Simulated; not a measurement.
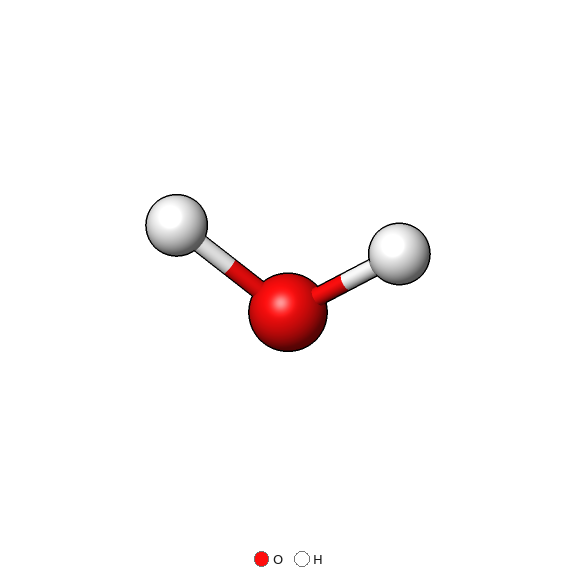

Harmonic vibrations computed with RKS PBE0-D4/def2-TZVP at a stationary point of the same level.

Is this a minimum or a saddle point?

A minimum: no imaginary frequency, and the lowest mode lies at 1623 cm⁻¹.

How many vibrational modes are there, and where do they lie?

3 modes: 1623, 3852, 3959 cm⁻¹.

Timing: a run of the PBE0-D4/def2-TZVP vibrational analysis behind this (3 atoms in its input) took 0.55 s (wall time) on 4 threads of Arm Neoverse V2. The host was shared, so the time is rough. The program was a development build.
